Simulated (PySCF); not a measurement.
## A study: C$_{4}$H$_{5}$O$_{2}$, doublet, SMILES `C=[C]OC(C)=O`

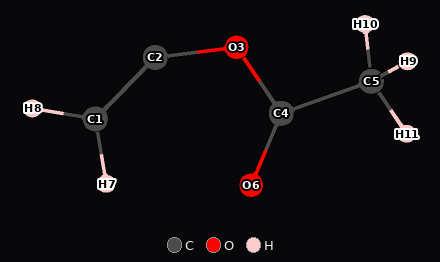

The molecule, with its atoms numbered as below. No frequency check shows the geometry to be a minimum.

Coordinates in Å:

```
C1      -2.2853   -0.2190   -0.0005
C2      -1.4143    0.7447    0.0035
O3      -0.0920    0.8761   -0.0039
C4       0.7553   -0.1940   -0.0006
C5       2.1776    0.2873    0.0010
O6       0.3885   -1.3334    0.0013
H7      -1.9836   -1.2676   -0.0174
H8      -3.3429   -0.0260    0.0117
H9       2.3524    0.8961    0.8850
H10      2.3518    0.9067   -0.8760
H11      2.8500   -0.5651   -0.0039
```

Part 1: Bonding charge

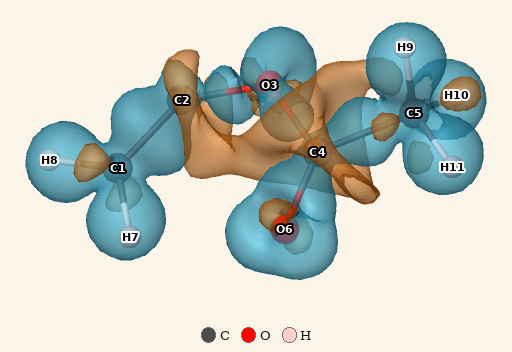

Deformation density (molecule less spherical, spin-averaged free atoms at the same positions), surfaces at ±0.08 e/Å³; light blue: gain, orange: loss.

Computed with PySCF, TPSSh/def2-TZVP, geometry: GFN2-xTB. The stability of the open-shell solution wasn't checked. GFN2-xTB doesn't know the spin state, so this open-shell geometry is rough.

Describe the bonding that the map shows.

Answer. C5–H11: +0.73 e/Å³ at the bond critical point (bond length 1.09 Å, Mayer order 1.0). C1–C2: +0.73 e/Å³ at the bond critical point (bond length 1.30 Å, Mayer order 2.0). C1–H8: +0.73 e/Å³ at the bond critical point (bond length 1.07 Å, Mayer order 0.9). C4–O6: +0.71 e/Å³ at the bond critical point (bond length 1.20 Å, Mayer order 2.1). C5–H9 and C5–H10: +0.70 e/Å³ at the bond critical point (bond length 1.09 Å, Mayer order 0.9). C1–H7: +0.70 e/Å³ at the bond critical point (bond length 1.09 Å, Mayer order 0.9). C4–C5: +0.54 e/Å³ at the bond critical point (bond length 1.50 Å, Mayer order 1.0). C2–O3: +0.18 e/Å³ at the bond critical point (bond length 1.33 Å, Mayer order 1.1). O3–C4: +0.17 e/Å³ at the bond critical point (bond length 1.36 Å, Mayer order 1.0). In all, 2.4 electrons gather in the regions of gain relative to the promolecule.

Where do the Hirshfeld charges lie?

Answer. The highest Hirshfeld charge is on C4 (+0.22 e), the lowest on O6 (−0.22 e).

```json
{"atom": "C1", "charge (e)": "−0.13"}
{"atom": "C2", "charge (e)": "+0.04"}
{"atom": "O3", "charge (e)": "−0.08"}
{"atom": "C4", "charge (e)": "+0.22"}
{"atom": "C5", "charge (e)": "−0.10"}
{"atom": "O6", "charge (e)": "−0.22"}
{"atom": "H7", "charge (e)": "+0.05"}
{"atom": "H8", "charge (e)": "+0.05"}
{"atom": "H9", "charge (e)": "+0.06"}
{"atom": "H10", "charge (e)": "+0.06"}
{"atom": "H11", "charge (e)": "+0.06"}
```

Part 2: Bond critical points

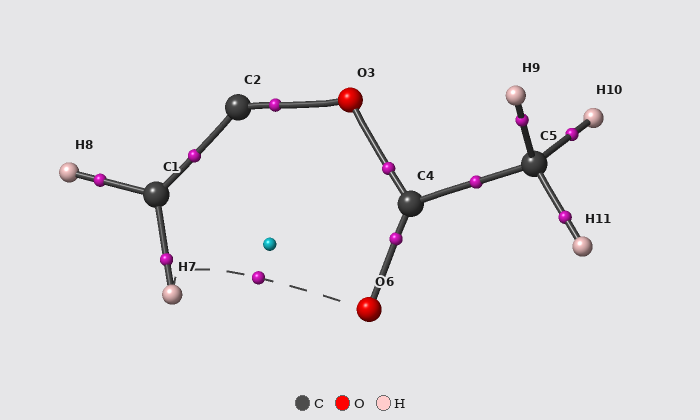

Molecular graph of the electron density (QTAIM): bond paths, bond critical points (magenta), ring points (cyan, if any); weak paths are dashed.

How many critical points of each kind are there, and does the count close?

Answer. 11 nuclei, 11 bond, 1 ring and 0 cage critical points: 11 − 11 + 1 − 0 = 1, as the Poincaré–Hopf relation requires.

What does the calculation give at each kind of bond critical point?

Answer.
| bond | length (Å) | ρ (a.u.) | ∇²ρ (a.u.) | ε | H (a.u.) |
| --- | --- | --- | --- | --- | --- |
| C4–O6 | 1.197 | 0.435 | −0.04 | 0.15 | −0.796 |
| C1–C2 | 1.299 | 0.362 | −1.13 | 0.40 | −0.468 |
| C2–O3 | 1.329 | 0.301 | −0.22 | 0.02 | −0.478 |
| C1–H8 | 1.075 | 0.287 | −1.02 | 0.02 | −0.297 |
| O3–C4 | 1.365 | 0.285 | −0.57 | 0.04 | −0.429 |
| C5–H11 | 1.086 | 0.285 | −1.00 | 0.01 | −0.290 |
| C5–H9 (2 alike) | 1.088 | 0.280 | −0.97 | 0.01 | −0.284 |
| C1–H7 | 1.091 | 0.276 | −0.96 | 0.02 | −0.277 |
| C4–C5 | 1.501 | 0.264 | −0.71 | 0.07 | −0.244 |
| O6–H7 | 2.373 | 0.014 | +0.06 | 0.95 | +0.002 |

What kind of interaction is C1–H7?

Answer. Shared-shell (covalent): ρ = 0.276, ∇²ρ = −0.96, H = −0.277 a.u.

Are there bond paths between atoms that aren't covalently bonded?

Answer. Yes: O6–H7 (2.37 Å, ρ = 0.014).

Part 3: Local ionisation energy

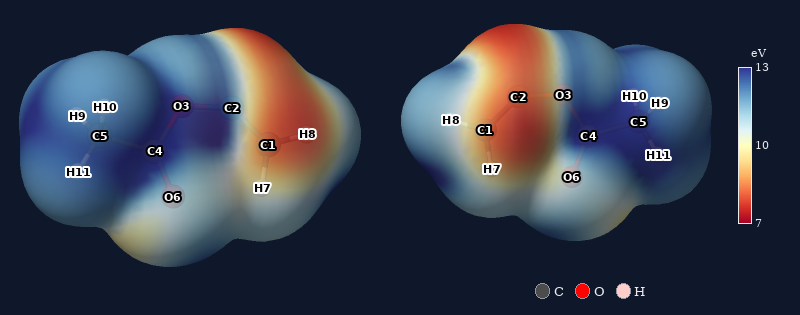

Average local ionisation energy on the surface of electron density 0.001 a.u. (back view left, front view right).

Where are the most loosely bound electrons on this surface?

Answer. The lowest value is 7.6 eV, 2.0 Å from C2. Further minima include 7.7 eV, over C1, off the plane of its three bonds (2.1 Å), and at like points elsewhere; 9.7 eV, 1.8 Å from O6; 11.7 eV, 1.8 Å from O3. For comparison, the highest occupied orbital lies at −6.3 eV.

What volume does the surface enclose, and what is the dipole moment?

Answer. About 112 Å³; the dipole moment is 1.8 D.

Part 4: Spin density

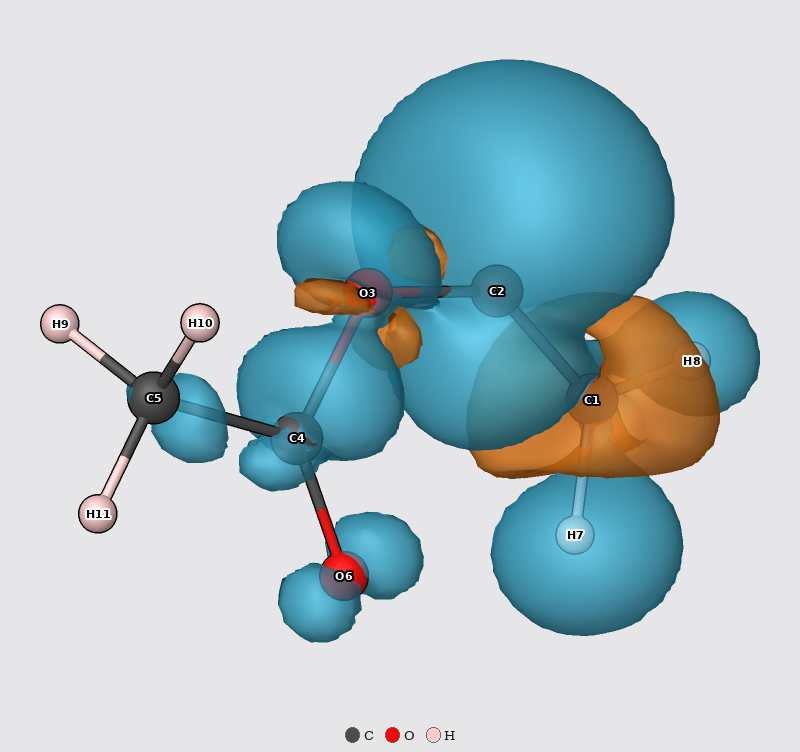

Spin density ρα − ρβ at ±0.01 e/Å³ (light blue: excess α, orange: excess β).

Give the atomic spin populations that go with this picture.

Answer. Hirshfeld spin populations: C2 +0.77, O3 +0.09 and H7 +0.05. ⟨S²⟩ = 0.76, against 0.75 for a pure state. The picture also shows regions of β spin from spin polarisation; the Hirshfeld sums, whose atoms overlap, net them against the α spin of neighbours.

Part 5: In an electric field

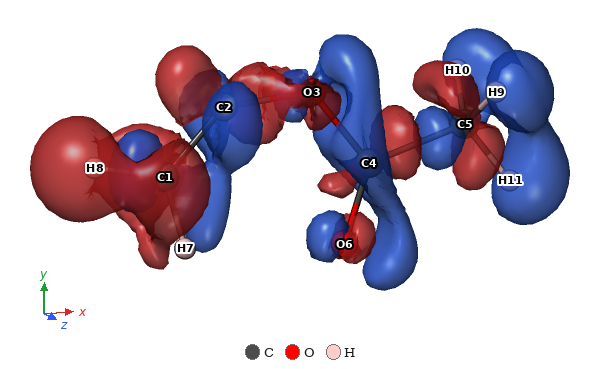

Change of the electron density in a uniform field of 0.41 V/Å, surfaces at ±0.004 e/Å³ (red: gain, blue: loss).

Computed with PySCF, BP86/def2-SVPD, geometry: GFN2-xTB. The stability of the open-shell solution wasn't checked. GFN2-xTB doesn't know the spin state, so this open-shell geometry is rough.

The field was applied in both directions; the picture shows the one opposite to the script's first.

Along which Cartesian direction does the field point?

Answer. Along +x: electrons gather on the −x side, against the field.

How large is the response?

Answer. The induced dipole is 1.67 D (along the field); α along this axis, from the fields in both directions, is 82 bohr³ (12.2 Å³).

Of two timed runs behind this (inputs of 11 atoms), the shorter took 2 min of wall time and the longer 3.6 min, on one thread of Arm Neoverse V2. The hosts were shared with other jobs, which can slow a run.
